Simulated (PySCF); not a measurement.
FH$_{9}$N$_{2}$OSi$_{3}$ (SMILES O[Si](F)(N[SiH3])N[SiH3])

Input file:

```
{"job": {"kind": "nmr", "xc": "PBE0", "basis": "pcSseg-1"}, "charge": 0, "multiplicity": 1}
Si    -0.594323    -0.794836    -0.748530
N      1.020238    -0.313721    -0.429496
Si     1.752711     1.165790    -1.012525
N     -1.465713    -0.816668     0.715726
Si    -0.862954    -0.149658     2.215865
O     -1.239306     0.271337    -1.831256
F     -0.637681    -2.264539    -1.439069
H      1.624365    -0.944364     0.089132
H      1.014008     2.372675    -0.540057
H      3.147471     1.196923    -0.480958
H      1.809294     1.215970    -2.506579
H     -2.417986    -1.168690     0.718149
H     -0.506130     1.295979     2.098907
H     -1.954551    -0.301797     3.223820
H      0.345290    -0.880195     2.708851
H     -1.046316     0.112724    -2.760227
```

Command:

```sh
OMP_NUM_THREADS=1 python cluster_run.py task.json out
```

Geometry: PBE0-D3(BJ)/def2-SVP.

Theory: PBE0/pcSseg-1, SCF density, gas phase, non-relativistic in PySCF.

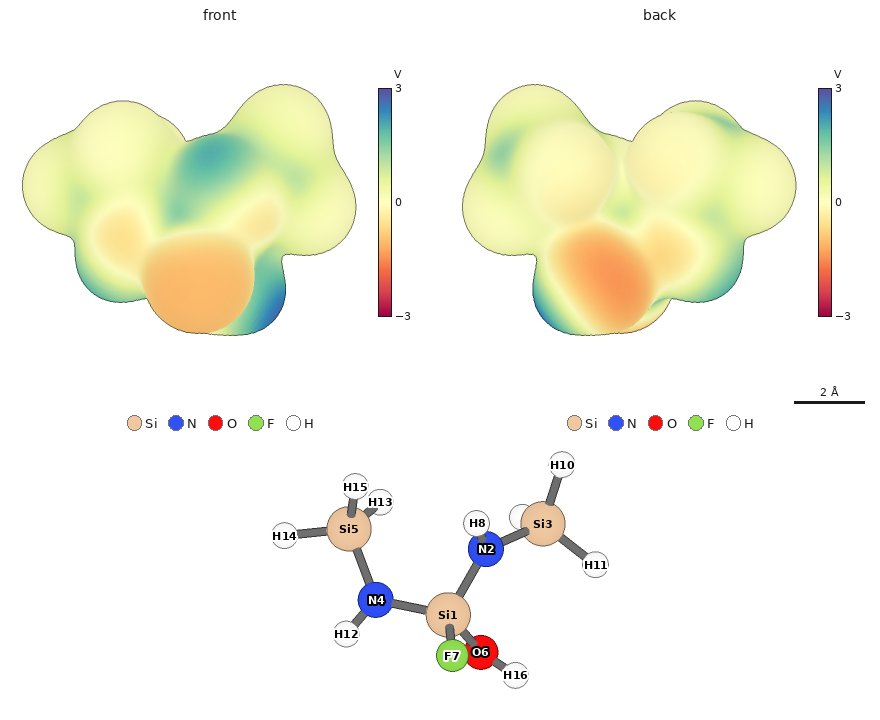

Figure 1. The molecular electrostatic potential painted on the density surface at 0.002 e/bohr³, seen from the front and from behind; the colour scale runs from red (negative) to blue (positive). The bare structure is drawn below in the same view.

Q: Which sites attract a positive test charge, and which a negative one?

A: A positive charge is drawn to the negative regions and a negative charge to the positive ones. The most negative region (about −1.4 V, or −32 kcal/mol for a unit charge) lies over O6, the most positive (about +2.5 V, or +58 kcal/mol for a unit charge) over H16. O6 is a likely acceptor of a hydrogen bond.

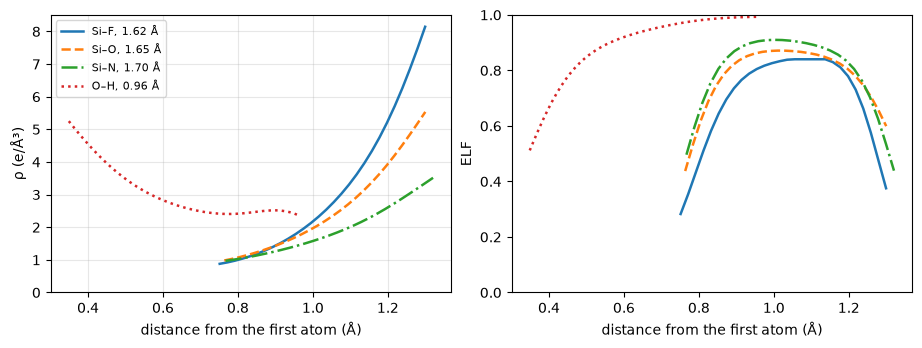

Figure 2. Electron density and ELF along straight lines between neighbouring atoms. The curves leave out the atomic cores.

Q: What can be read from the curves?

A: Si–F (1.62 Å): ρ is about 1 e/Å³ halfway; the ELF peaks at about 0.85 in the valence shell of F, 0.6 Å from its nucleus, and is about 0.50 at the midpoint.
Si–O (1.65 Å): ρ is about 1.1 e/Å³ halfway; the ELF peaks at about 0.85 between the atoms: a shared but strongly polarised pair.
Si–N (1.70 Å): the density is about 1.1 e/Å³ at the midpoint; the ELF peaks at about 0.90 between the atoms, as expected for a polar covalent bond.
O–H (0.96 Å): ρ at the midpoint is about 3.7 e/Å³; the ELF climbs to about 1 towards the hydrogen, as it does in any bond to H; a covalent bond by its length.

The PBE0/pcSseg-1 NMR shielding run behind this (16 atoms in its input) took 39 s on one thread of Arm Neoverse V1, with a peak memory of 0.95 GiB. The host was shared with other jobs, which can slow a run.
